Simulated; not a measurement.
# The crystal structure of TiC

TiC (space group P6₃/mmc, No. 194); a = 3.012 Å and c = 5.341 Å. Cell and atoms were relaxed with PBEsol.

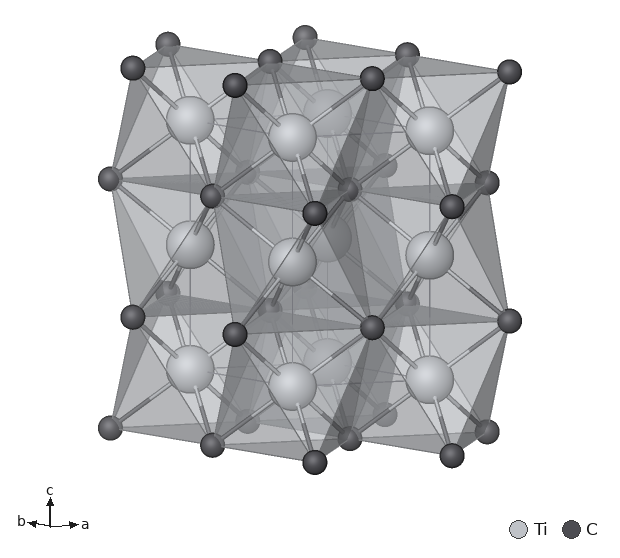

The Ti atoms sit inside the shaded polyhedra. The frame is the conventional cell. Atoms beyond the cell are drawn where they complete the neighbours of those inside.

Around each Ti lie six C, at the corners of an octahedron, 2.19 Å away. The TiC₆ octahedra share faces, edges and corners with one another. Each C is bound to six Ti. Taken together, the bonds run through the whole crystal in three dimensions.

With 2 formula units in a cell of 42.0 Å³ the density is 4.74 g/cm³. The structure was constructed for the calculation and doesn't come from an experiment.

Run time: 5.7 s on 4 threads of Arm Neoverse V2, shared host (cell relaxation, PBEsol, TiC, 4 atoms, k-mesh 15×15×8, cutoff 420 eV).
